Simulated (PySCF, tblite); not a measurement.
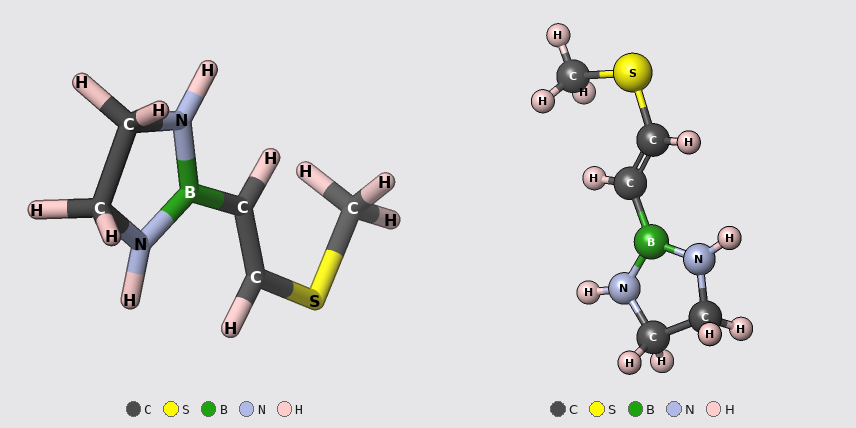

Two views of one molecule.

Computed geometry: GFN2-xTB optimisation. A GFN2-xTB frequency run at this geometry shows a minimum.

What is the molecular formula?

Answer. C₅H₁₁BN₂S, 20 atoms: 5 carbon, 11 hydrogen, 1 boron, 2 nitrogen and 1 sulfur.

Does it have rings?

Answer. Independent rings (smallest set): 1 of 5 members.

Name some functional groups or characteristic bonds that it holds.

Answer. Among them: alkene, thioether.

How many bonds of each kind are drawn?

Answer. 9 C–H, 2 C–S, 2 C–C, 2 B–N, 2 C–N, 2 N–H, 1 C–B.

More results for the same structure follow; atom numbers are the same in all pictures, views and colours differ.

### Shape

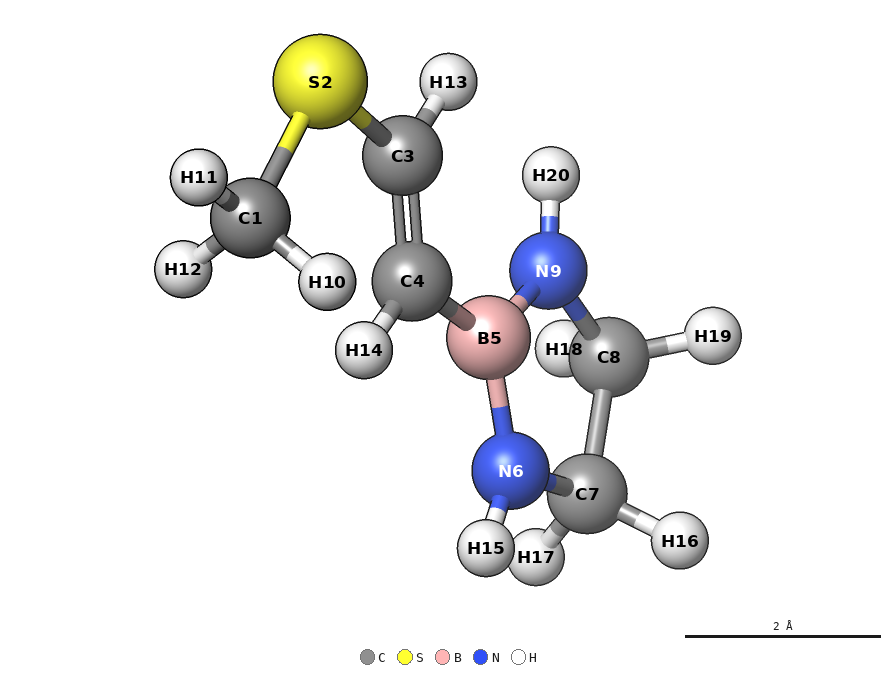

The atoms are numbered. A GFN2-xTB frequency run at this geometry shows a minimum.

What are the angles S2–C1–H10, S2–C1–H11, C3–C4–H14, C4–B5–N9, B5–N6–H15, B5–N9–C8, B5–N9–H20, N6–C7–C8, C7–C8–H19, C8–C7–H17, C8–N9–H20, N9–C8–H19?

```csv
angle,degrees
S2–C1–H10,109.6
S2–C1–H11,106.3
C3–C4–H14,118.5
C4–B5–N9,128.5
B5–N6–H15,130.2
B5–N9–C8,112.4
B5–N9–H20,130.2
N6–C7–C8,104.2
C7–C8–H19,111.3
C8–C7–H17,111.4
C8–N9–H20,117.3
N9–C8–H19,111.3
```

### Ring current

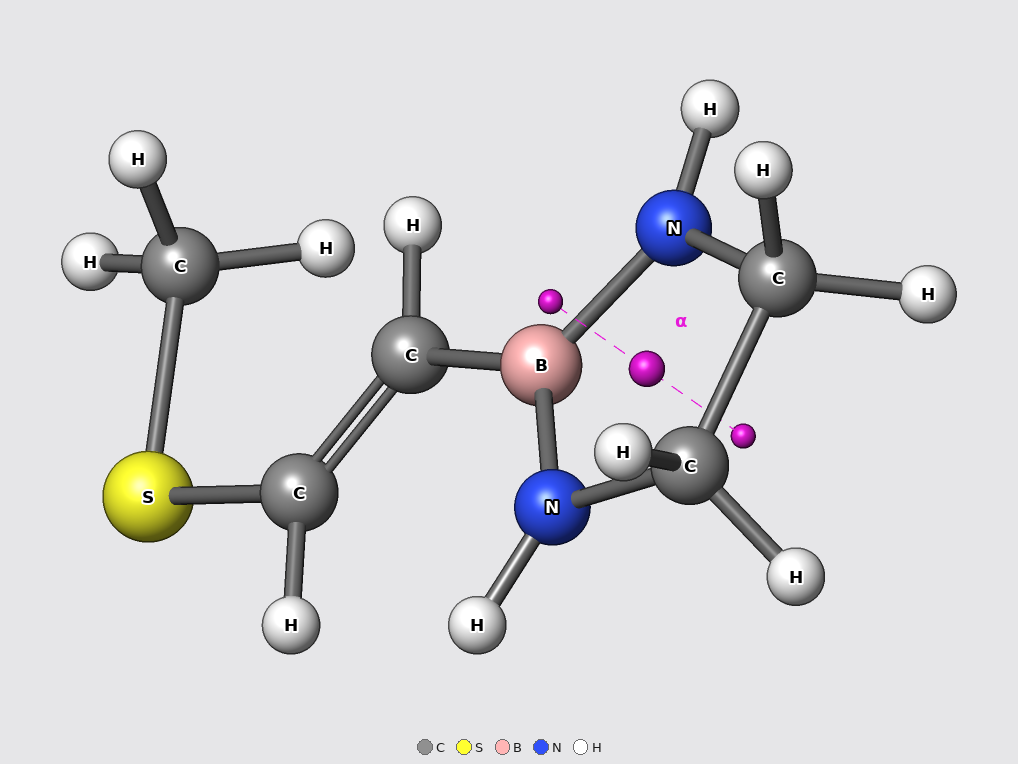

The small points mark where nucleus-independent chemical shifts (NICS) were computed: at the centre of each lettered ring and 1 Å above and below it. A GFN2-xTB frequency run at this geometry shows a minimum. Properties computed with GIAO PBE0/pcSseg-1 NMR shielding, non-relativistic, gas phase (PySCF 2.14.0).

Give NICS(0), NICS(1) and the out-of-plane component NICS(1)zz for each ring (means of the two sides).

| ring | members | NICS(0) | NICS(1) | NICS(1)zz |
| --- | --- | --- | --- | --- |
| α | C2BN2 | −5.2 | −1.3 | −1.6 |

Values in ppm.

What do the values say about the ring currents?

Answer. Ring α: weak, as in a non-aromatic ring. NICS is one index among several.

### NMR shielding

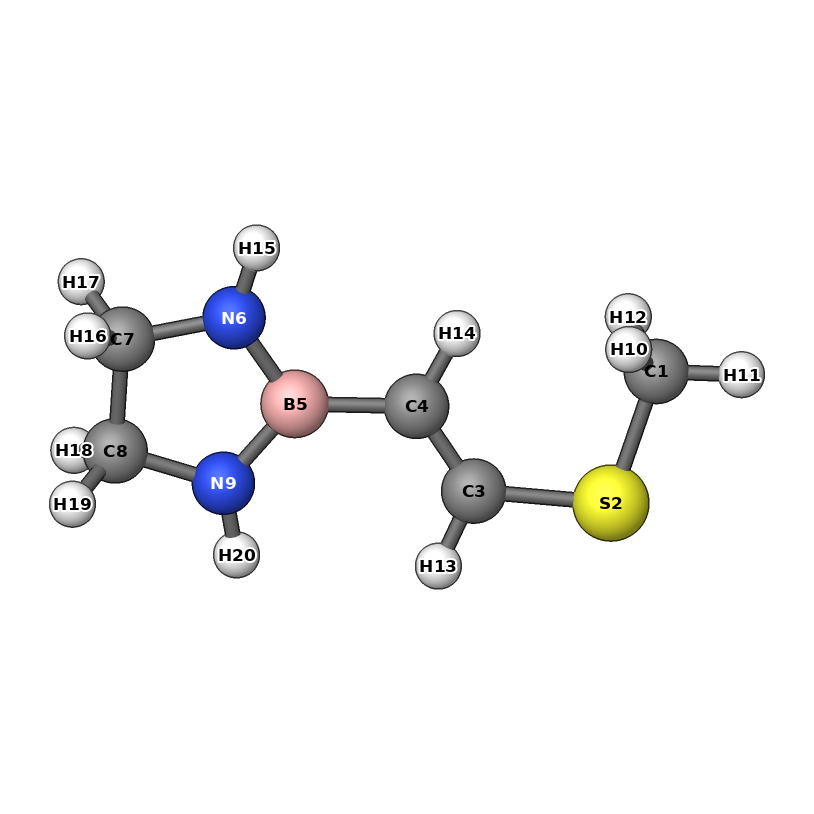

A GFN2-xTB frequency run at this geometry shows a minimum. Method: GIAO PBE0/pcSseg-1 NMR shielding, non-relativistic, gas phase (PySCF 2.14.0). Principal shieldings σ11 ≤ σ22 ≤ σ33, span Ω = σ33 − σ11, skew κ = 3(σiso − σ22)/Ω.

Give the shielding tensors of the B atoms.

```
atom   σ11   σ22   σ33  σiso     Ω     κ
  B5  61.7  69.6  99.5  77.0  37.8  0.58
```

Shieldings and span in ppm.

### Electronic properties

A GFN2-xTB frequency run at this geometry shows a minimum. Level of theory: PBE0/pcSseg-1, gas phase (PySCF 2.14.0).

What is the HOMO–LUMO gap?

Answer. 5.78 eV.

Estimate the dipole moment.

Answer. 1.72 D.

Estimate the HOMO energy (Kohn–Sham orbital).

Answer. −5.82 eV.

The geometry is semi-empirical. Around B such bond lengths and angles can be off by a tenth of an ångström or more and by several degrees, and values that hang on the shape move with them.

Wall times with 20 atoms in the input: PBE0/pcSseg-1 NMR shielding in PySCF, 44 s, on one thread of Arm Neoverse V2. The times give a sense of scale. The hosts were shared, so the times are rough.
